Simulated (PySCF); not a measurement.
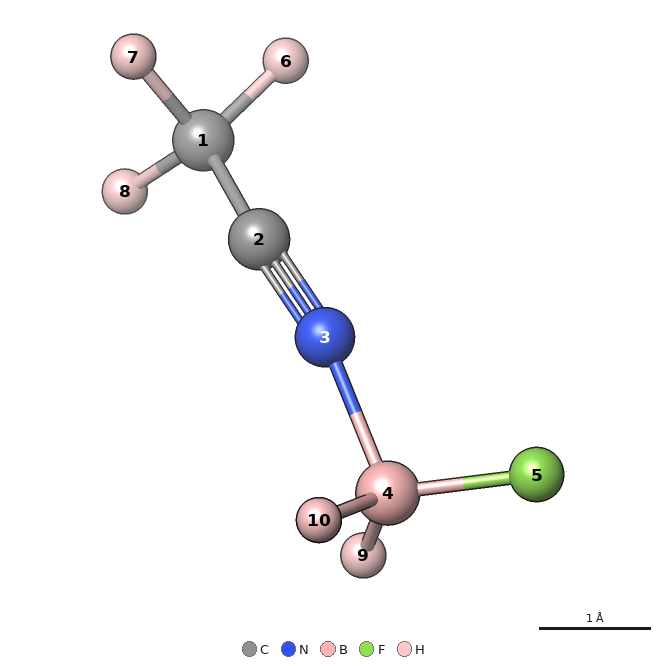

Orthographic view. Distant atoms are faded towards the background colour. Geometry: a frame of a GFN2-xTB molecular-dynamics simulation, not a minimum.

Write a Z-matrix (Å, degrees) in the order of the atom numbers, with these reference atoms: 2 to 1; 3 to 2, 1; 4 to 3, 2, 1; 5 to 4, 3, 2; 6 to 1, 2, 3; 7 to 1, 6, 2; 8 to 1, 6, 7; 9 to 4, 5, 3; 10 to 4, 9, 3.

```
C  
C    1   1.379
N    2   1.164   1   161.6
B    3   1.549   2   163.4   1   -56.1
F    4   1.371   3   106.3   2   138.2
H    1   1.103   2   114.3   3   -70.3
H    1   1.111   6    95.9   2   114.6
H    1   1.107   6   118.4   7   108.0
H    4   1.219   5   112.2   3   108.2
H    4   1.223   9   123.1   3   108.5
```

The PBE0/pcSseg-1 NMR shielding run behind this (10 atoms in its input) took 18 s on one thread (processor not recorded).
